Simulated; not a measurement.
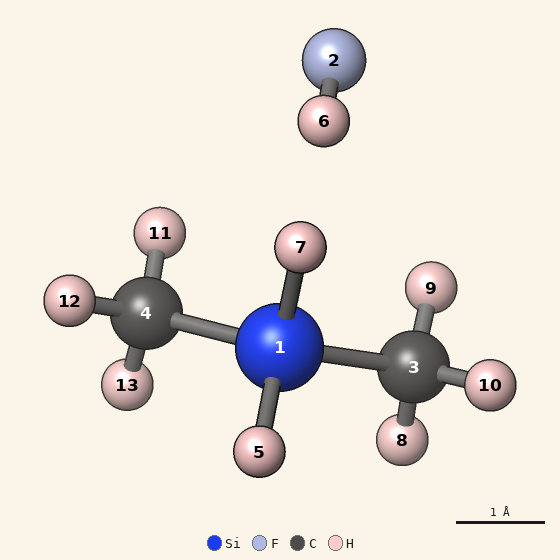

The geometry was computed by an optimisation with PBE0-D4/def2-TZVP.

Give the bond lengths.

| bond | length (Å) |
| --- | --- |
| Si1–C3 | 1.865 |
| Si1–C4 | 1.865 |
| Si1–H5 | 1.489 |
| Si1–H7 | 1.508 |
| F2–H6 | 0.931 |
| C3–H8 | 1.093 |
| C3–H9 | 1.093 |
| C3–H10 | 1.092 |
| C4–H11 | 1.093 |
| C4–H12 | 1.092 |
| C4–H13 | 1.093 |

Run time: the PBE0-D4/def2-TZVP run behind this (13 atoms in its input) took 3.2 min (wall time) on 4 threads of AMD EPYC. The host was shared with other jobs. The program was a development build.
